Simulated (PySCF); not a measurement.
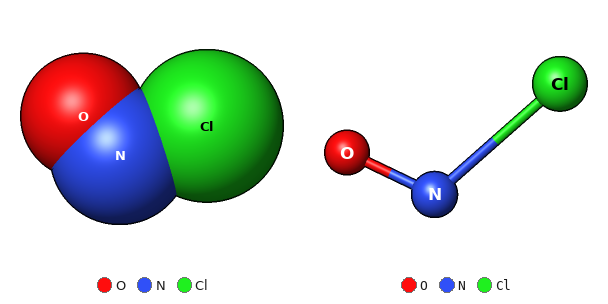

Both panels show the same species.

The computed structure is the end point of a PBE0-D3(BJ)/def2-SVP optimisation. No frequency run is at hand to confirm it as a minimum.

Describe the molecule.

The molecule is NClO. Its SMILES string is `O=NCl`. The point group is Cs. Coordination: 1 N bent.

Time and hardware: the PBE0-D3(BJ)/def2-SVP geometry optimisation behind this took 3.3 s of wall time on one thread of Arm Neoverse V1. Shared host.
